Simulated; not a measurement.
**C₃H₇KO (SMILES CC(C)[O][K]): density, localisation and related maps**

```xyz
12

C    -0.8303    0.2721    0.7626
C     0.2345   -0.7701    1.1571
C     0.6823   -0.5379    2.6136
K     3.0482   -0.6426   -1.0865
O     1.2949   -0.7575    0.2961
H    -1.7174    0.2509    1.4208
H    -1.1616    0.0912   -0.2733
H    -0.3900    1.2846    0.8033
H    -0.2927   -1.7634    1.1533
H     1.1601    0.4546    2.7001
H    -0.1544   -0.5861    3.3336
H     1.4300   -1.2966    2.8980
```

Geometry: B3LYP-D3(BJ)/def2-SVP.

The calculation used isolated molecule in a Gaussian basis; Kohn-Sham density functional theory, functional PBE0.

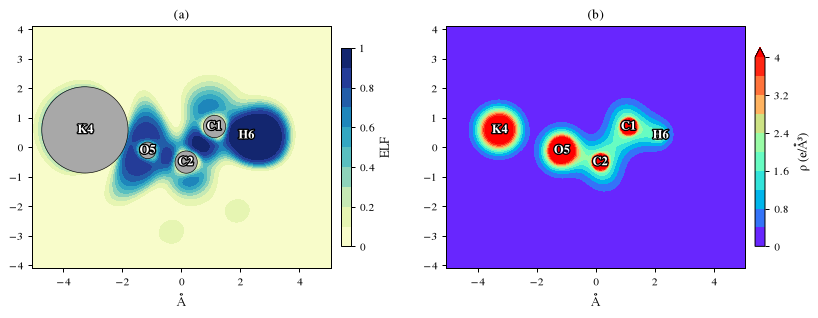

Figure 1. (a) ELF; (b) electron density on the plane of atoms C1, C2 and O5. Grey discs cover the atomic cores in the ELF map.

Question: Read the bonding off the picture.

Answer: Atoms in the plane: C, K, O and H.
C–O (1.37 Å): the density is about 2.3 e/Å³ at the midpoint, with its minimum of 2 e/Å³ about 0.5 Å from C; the ELF peaks at about 0.85 between the atoms, as expected for a polar covalent bond.
C–C (1.54 Å): the density is about 1.6 e/Å³ at the midpoint; the ELF peaks at about 0.95 between the atoms; a shared electron pair.
K–O (2.24 Å): the density is about 0.32 e/Å³ at the midpoint; the ELF is about 0.10 at the midpoint; an ionic contact with no shared pair.
C–H (1.10 Å): the density is about 1.9 e/Å³ at the midpoint; the ELF climbs to about 1 towards the hydrogen, as it does in any bond to H; a covalent bond by its length.

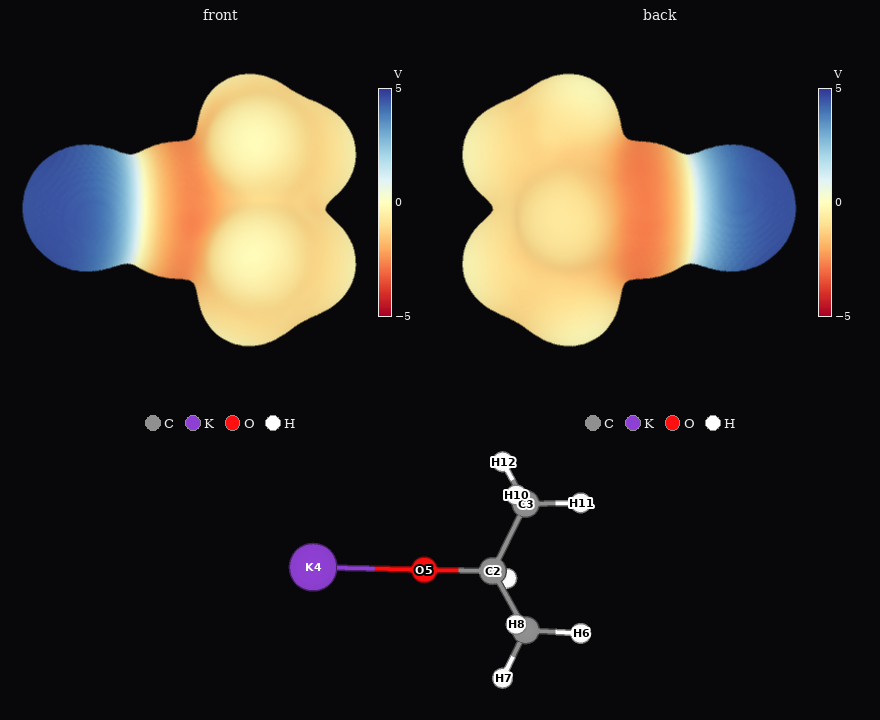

Figure 2. The molecular electrostatic potential painted on the density surface at 0.004 e/bohr³, seen from the front and from behind; red is negative and blue positive. The bare structure is drawn below in the same view.

Question: Where is the surface potential most negative and most positive?

Answer: The most negative region (about −2.7 V) lies over O5, the most positive (about +4.5 V) over K4. O5 is a likely acceptor of a hydrogen bond.

Question: What dipole moment does the calculation give?

Answer: Its dipole moment is 8.99 D.

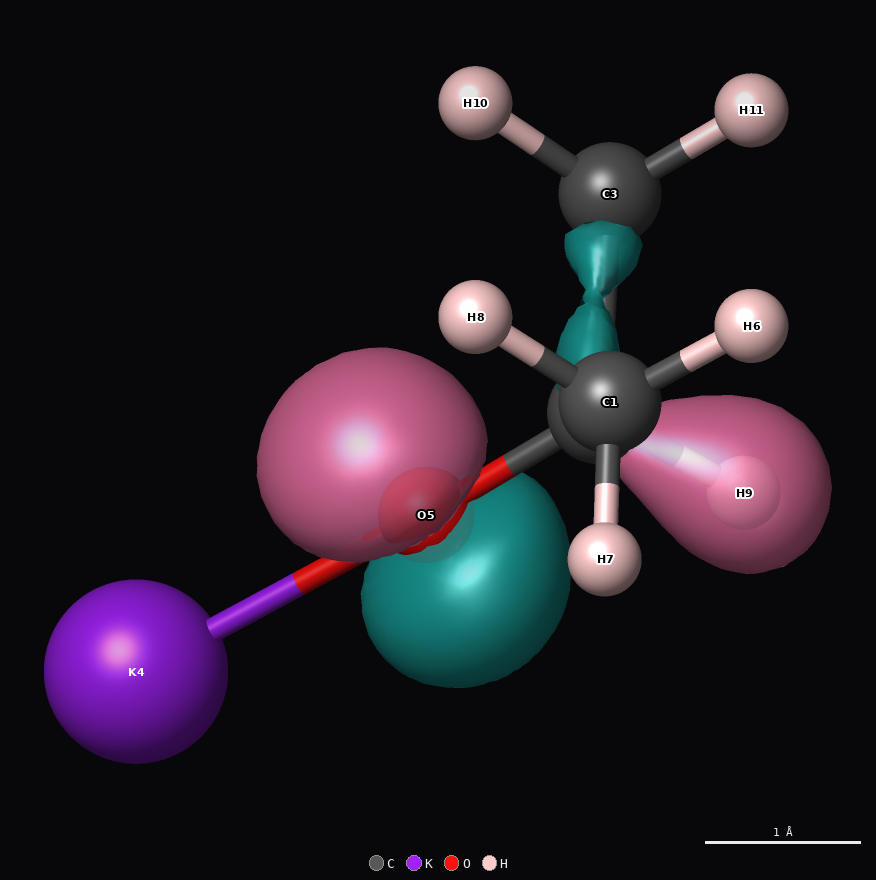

Figure 3. The HOMO at ±0.2 Å⁻³ᐟ² (teal and pink are the two phases), seen at an oblique angle.

Question: Where does this orbital lie, and at what energy?

Answer: By Hirshfeld shares it lies mainly on O5 (about 65 %), C2 (about 10 %) and H9 (about 10 %). Its energy is −4.70 eV.

The run behind this (12 atoms in its input) took 11 s (wall time) on 2 threads of Arm Neoverse V2. The command was `dft run input.yaml --threads 2 --pin off --max-ram 4350MiB --events-out events.jsonl --progress --plain --runs-dir runs`. The host was shared, and the program was a development build.
